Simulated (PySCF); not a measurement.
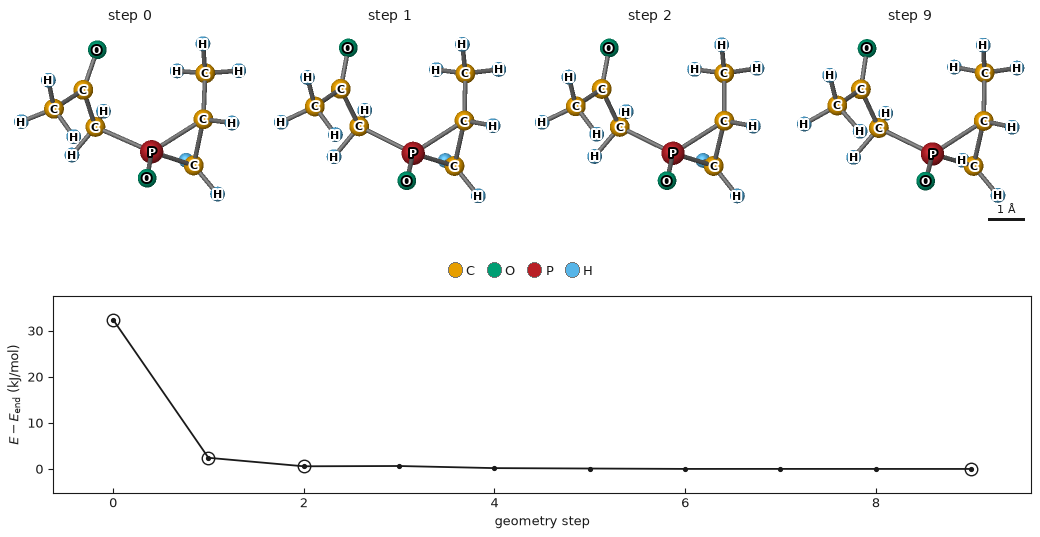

Frames of a relaxation of C₆H₁₁O₂P, marked on the history of the run. A ball-and-stick model, seen from a free direction.

The start comes from GFN2-xTB. Its atoms were then displaced at random by about 0.01 Å.

All numbers below come from PySCF 2.14.0, density-fitted response routines, PBE0-D3(BJ)/def2-SVP geometry optimisation, gas phase. 

### Describe the path.

The atom that moves furthest after the best rigid fit is an O atom (0.41 Å). By element the largest moves are O 0.41 Å, H 0.24 Å, C 0.13 Å, P 0.07 Å. Some distances before and after: C–H 1.043 → 1.102 Å, C–P 1.873 → 1.826 Å, C–H 1.063 → 1.102 Å, O–P 1.458 → 1.497 Å. Bond angles that change, for instance: C–C–P 102.7° → 110.3°, C–C–H 116.0° → 111.6°, C–C–C 116.8° → 121.1°. After 9 geometry steps the energy has fallen by 32.4 kJ/mol. From step 0 to 1: an O atom moves most (0.30 Å), energy −30.0 kJ/mol. From step 1 to 2: an H atom moves most (0.08 Å), energy −1.84 kJ/mol. From step 2 to 9: an H atom moves most (0.13 Å), energy −0.58 kJ/mol.

```json
{"step": "0", "E − E(0), kJ/mol": "0.00"}
{"step": "1", "E − E(0), kJ/mol": "-30.00"}
{"step": "2", "E − E(0), kJ/mol": "-31.84"}
{"step": "3", "E − E(0), kJ/mol": "-31.78"}
{"step": "4", "E − E(0), kJ/mol": "-32.24"}
{"step": "5", "E − E(0), kJ/mol": "-32.32"}
{"step": "6", "E − E(0), kJ/mol": "-32.41"}
{"step": "7", "E − E(0), kJ/mol": "-32.41"}
{"step": "8", "E − E(0), kJ/mol": "-32.41"}
{"step": "9", "E − E(0), kJ/mol": "-32.42"}
```

Cost: the PBE0-D3(BJ)/def2-SVP geometry optimisation behind this (20 atoms in its input) took 1.9 min (wall time) on one thread of Intel Xeon 6975P-C, with a peak memory of 0.79 GiB. The host was shared with other jobs, which can slow a run.
